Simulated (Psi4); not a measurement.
**CH5P (SMILES C=[PH3]): FNO-CCSD(T)/cc-pVDZ (occ tolerance 1e-06, sweep point 6)**

What is the energy change on altering one bond length of CH5P at FNO-CCSD(T)/cc-pVDZ (occ tolerance 1e-06, sweep point 6)? The job is set up through a Python script.

The results are computed with Psi4 1.11.

### Step 1. The molecule

The species is CH5P (7 atoms), meant as a singlet with charge 0. As SMILES, `C=[PH3]`. The shape is that of a GFN2-xTB optimisation.

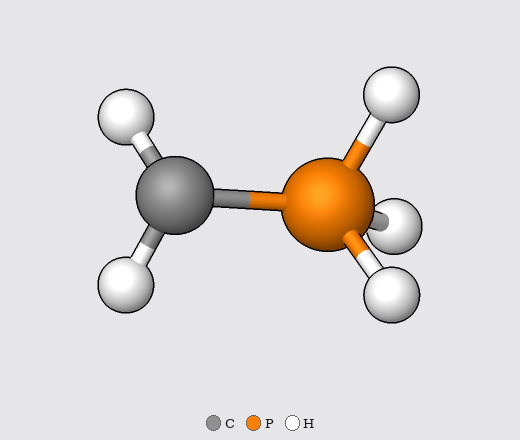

The structure, seen from a chosen angle (carbon grey, phosphorus orange, hydrogen white).

### Step 2. A single-point energy at FNO-CCSD(T)/cc-pVDZ (occ tolerance 1e-06, sweep point 6)

File run.py:

```python
import psi4

psi4.set_memory('1600 MB')
psi4.set_num_threads(1)
psi4.set_output_file('psi4.out', False)

molecule = psi4.geometry("""
0 1
C     -0.53229805    -1.98485494     0.65809712
P      0.28175817     1.00130918    -0.14624590
H      0.79729435    -3.34489083    -0.12353140
H     -2.46040452    -2.39808135     0.07528669
H      0.56194786     2.44951969    -2.40229544
H     -1.26881881     2.69782971     1.08700826
H      2.62052101     1.57918743     0.85171846
units bohr
symmetry c1
""")

psi4.set_options({
    'puream': True,
    'scf_type': 'pk',
    'num_frozen_docc': 6,
    'occ_tolerance': 1e-06,
})

E = psi4.energy('fno-ccsd(t)/cc-pVDZ')
print(f'total energy {E:.8f} hartree = {E * 27.211386:.5f} eV')
```

Launch:

```
$ python run.py
```

psi4.out:

```text
[...]
  Running in c1 symmetry.
[...]
  Nuclear repulsion =   63.567223253434804
[...]
  Multiplicity = 1
[...]
  Nalpha       = 13
  Nbeta        = 13
[...]
    Number of basis functions: 57
[...]
   @RHF iter   1:  -381.29303216030712   -1.05202e-01   7.23541e-03 ADIIS/DIIS
[...]
   @RHF iter  11:  -381.41381066221658   -1.87583e-12   4.18893e-09 DIIS
[...]
    Orbital Energies [Eh]
    ---------------------
    Doubly Occupied:
       1A    -80.007702     2A    -11.181039     3A     -7.546785
       4A     -5.442904     5A     -5.442052     6A     -5.441485
       7A     -0.979101     8A     -0.811134     9A     -0.598665
      10A     -0.567336    11A     -0.505638    12A     -0.505556
      13A     -0.297248
[...]
  @RHF Final Energy:  -381.41381066221658
   => Energetics <=
    Nuclear Repulsion Energy =             63.5672232534348041
    One-Electron Energy =                -651.3087801303846618
    Two-Electron Energy =                 206.3277462147332812
    Total Energy =                       -381.4138106622165765
[...]
 Multipole Moments:
 ------------------------------------------------------------------------------------
     Multipole            Electronic (a.u.)      Nuclear  (a.u.)        Total (a.u.)
 ------------------------------------------------------------------------------------
 L = 1.  Multiply by 2.5417464519 to convert [e a0] to [Debye]
 Dipole X            :          0.3514428           -0.1205176            0.2309252
 Dipole Y            :          1.2550108           -0.3395320            0.9154788
 Dipole Z            :         -0.2567638           -0.3011004           -0.5578641
 Magnitude           :                                                    1.0966495
[...]
      * MP2 total energy:                   -381.695370000650
[...]
      * MP2 total energy:                   -381.695370000650
[...]
      * MP3 total energy:                   -381.727454302460
[...]
      * CCSD total energy:                  -381.733064356700
[...]
      * CCSD(T) total energy                -381.742770991399
[...]
```

The script printed:

```text
total energy -381.74277099 hartree = -10387.74989 eV
```

Wall time 5.1 s (1 thread of Intel Xeon 6975P-C (Granite Rapids), shared host); peak memory 0.28 GiB.

### Step 3. The distorted shape at the same level

File ch5p.py:

```python
import psi4

psi4.set_memory(1600000000)
psi4.set_num_threads(1)
psi4.core.set_output_file('run.log', False)

m = psi4.geometry("""
0 1
C     -0.67239857    -2.70898476     1.78616157
P      0.14165765     0.27717936     0.98181855
H      0.65719383    -4.06902065     1.00453305
H     -2.60050503    -3.12221117     1.20335114
H      0.56194786     2.44951969    -2.40229544
H     -1.40891933     1.97369988     2.21507271
H      2.48042050     0.85505761     1.97978291
units bohr
symmetry c1
""")

psi4.set_options({
    'basis': 'cc-pVDZ',
    'reference': 'rhf',
    'puream': True,
    'scf_type': 'pk',
    'num_frozen_docc': 6,
    'occ_tolerance': 1e-06,
})

E = psi4.energy('fno-ccsd(t)')
print(f'total energy {E:.8f} hartree = {E * 27.211386:.5f} eV')
```

Launch:

```
$ python ch5p.py
```

run.log:

```text
[...]
  Running in c1 symmetry.
[...]
  Nuclear repulsion =   61.349578169019011
[...]
  Multiplicity = 1
[...]
  Nalpha       = 13
  Nbeta        = 13
[...]
    Number of basis functions: 57
[...]
   @RHF iter   1:  -381.22183446250415   -3.03666e-01   6.96476e-03 ADIIS/DIIS
[...]
   @RHF iter  12:  -381.34479267899314   -5.85487e-12   5.60119e-09 DIIS
[...]
    Orbital Energies [Eh]
    ---------------------
    Doubly Occupied:
       1A    -80.033481     2A    -11.230496     3A     -7.568990
       4A     -5.464409     5A     -5.463570     6A     -5.463397
       7A     -0.996449     8A     -0.808741     9A     -0.618288
      10A     -0.536503    11A     -0.532993    12A     -0.460700
      13A     -0.298434
[...]
  @RHF Final Energy:  -381.34479267899314
   => Energetics <=
    Nuclear Repulsion Energy =             61.3495781690190114
    One-Electron Energy =                -646.4358405701175343
    Two-Electron Energy =                 203.7414697221054496
    Total Energy =                       -381.3447926789931444
[...]
 Multipole Moments:
 ------------------------------------------------------------------------------------
     Multipole            Electronic (a.u.)      Nuclear  (a.u.)        Total (a.u.)
 ------------------------------------------------------------------------------------
 L = 1.  Multiply by 2.5417464519 to convert [e a0] to [Debye]
 Dipole X            :          0.1082836           -0.0568781            0.0514055
 Dipole Y            :          0.1161375           -0.0106024            0.1055352
 Dipole Z            :          1.1500194           -0.8135138            0.3365056
 Magnitude           :                                                    0.3563933
[...]
      * MP2 total energy:                   -381.638996168942
[...]
      * MP2 total energy:                   -381.638996168942
[...]
      * MP3 total energy:                   -381.671954038166
[...]
      * CCSD total energy:                  -381.681650383309
[...]
      * CCSD(T) total energy                -381.696299626964
[...]
```

Standard output:

```text
total energy -381.69629963 hartree = -10386.48534 eV
```

It took 5.1 s on 1 thread of Intel Xeon 6975P-C (Granite Rapids), shared host; peak memory 0.29 GiB.

### Step 4. Results

Level: FNO-CCSD(T)/cc-pVDZ (occ tolerance 1e-06, sweep point 6), 6 core orbitals frozen.

| quantity | value |
| --- | --- |
| first shape: total energy | -381.74277 Eh |
| first shape: HOMO energy (Hartree–Fock orbitals) | -8.09 eV |
| first shape: LUMO energy (Hartree–Fock orbitals) | 4.40 eV |
| first shape: HOMO–LUMO gap (Hartree–Fock orbitals) | 12.49 eV |
| first shape: correlation energy (6 core orbitals frozen) | -329.0 mEh |
| first shape: (T) correction | -9.71 mEh |
| first shape: T1 diagnostic | 0.013 |
| distorted shape: total energy | -381.69630 Eh |
| distorted shape: HOMO energy (Hartree–Fock orbitals) | -8.12 eV |
| distorted shape: LUMO energy (Hartree–Fock orbitals) | 1.54 eV |
| distorted shape: HOMO–LUMO gap (Hartree–Fock orbitals) | 9.66 eV |
| distorted shape: correlation energy (6 core orbitals frozen) | -351.5 mEh |
| distorted shape: (T) correction | -14.65 mEh |
| distorted shape: T1 diagnostic | 0.022 |
| energy change with the P2–H5 bond stretched from 1.426 to 2.140 Å | 1.265 eV |

One bond (distorted shape) is far stretched, which a spin-restricted single reference describes badly; perturbation theory on it can break down and give far too much correlation. With the P2–H5 bond stretched from 1.426 to 2.140 Å the energy rises by 1.26 eV (122 kJ/mol). The first shape isn't relaxed at this level, so the change isn't measured from a minimum. A restricted reference can't describe the breaking bond well at this length. The triples (first shape) make up 3.0 % of the correlation energy. The T1 diagnostic (distorted shape) of 0.022 is above the customary mark for such species, so a single reference may not serve. The triples (distorted shape) make up 4.2 % of the correlation energy.
